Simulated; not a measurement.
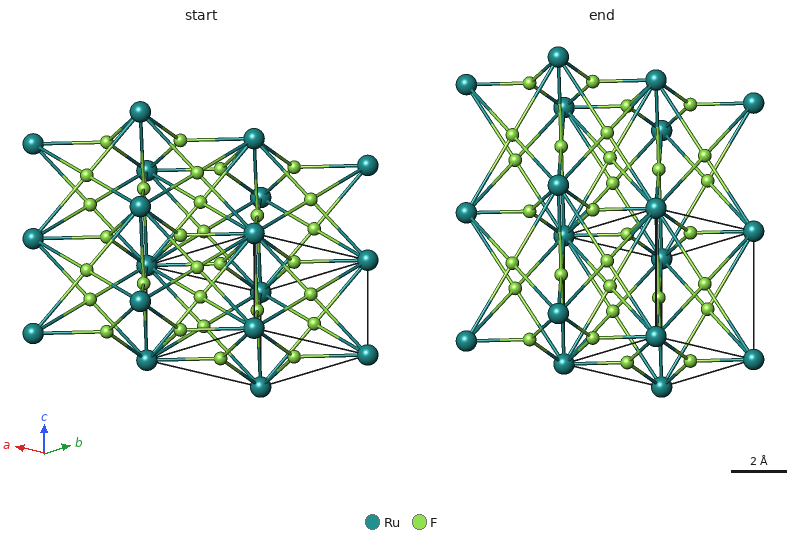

The structure of solid RuF5 (a generated structure, set up in P6/mmm) (coarse preliminary run) before (left) and after (right) a relaxation, at one scale.

The picture is a ball-and-stick view of the cell of the calculation, repeated 2 × 1 × 2 with one cell outlined, seen from a free direction.

These are results of DFT PBE, scalar-relativistic, plane waves, PAW, not measurements.

Input file:
```yaml
crystal:
  lattice:
    - [4.69150627, 0.0, 0.0]
    - [-2.34575313, 4.06296361, 0.0]
    - [0.0, 0.0, 3.92535167]
  atoms:
    - { symbol: Ru, position: [0.0, 0.0, 0.0], spin: 1.0 }
    - { symbol: F, position: [0.33333333, 0.66666667, 0.0] }
    - { symbol: F, position: [0.66666667, 0.33333333, 0.0] }
    - { symbol: F, position: [0.5, 0.0, 0.5] }
    - { symbol: F, position: [0.5, 0.5, 0.5] }
    - { symbol: F, position: [0.0, 0.5, 0.5] }
basis:
  ecutwfc: 420
kpoints:
  mp_grid: { grid: [6, 6, 4] }
hamiltonian:
  xc: pbe
scf:
  occupations: { method: gaussian, width: 0.1 }
  lower_state_search: "off"
output:
  forces: true
  stress: true
  eigenvalues: true
  populations: true
magnetization:
  spin_polarized: true
relax:
  adjacent_minimum: "off"
  f_tol: 0.04
  max_steps: 70
  cell: { stress_tol: 0.4 }
```

Launched with:
```bash
dft run input.yaml --threads 1 --pin off --max-ram 2560MiB --backend cpu --events-out ev --progress --plain --runs-dir out
```

### What changed between the two?

No atom moves by more than 0.005 Å relative to the cell. The drawn cell changes as follows: a = b 4.692 → 4.028 Å (−14.1 %), c 3.925 → 5.311 Å (+35.3 %); the volume changes by −0.3 %. Some distances before and after: Ru1–F2 2.709 → 2.326 Å, Ru1–F4 3.059 → 3.333 Å. The space group stays P6/mmm (No. 191). Over 13 accepted moves (18 points after the start) the energy falls by 437 meV per atom. All forces vanish by symmetry, so only the cell relaxes. The pressure goes from −5.90 to 0.10 GPa. The SCF was repeated 5 times at an unchanged geometry on a basis and grid sized afresh for the cell, which shifted the energy by 40.9 meV per atom at most. Cost: 2.4 min on 1 thread of Arm Neoverse V1, with other jobs on the host, peak memory 0.38 GiB.

Limits of the set-up: the k-point mesh is coarse for a cell with partly filled bands.
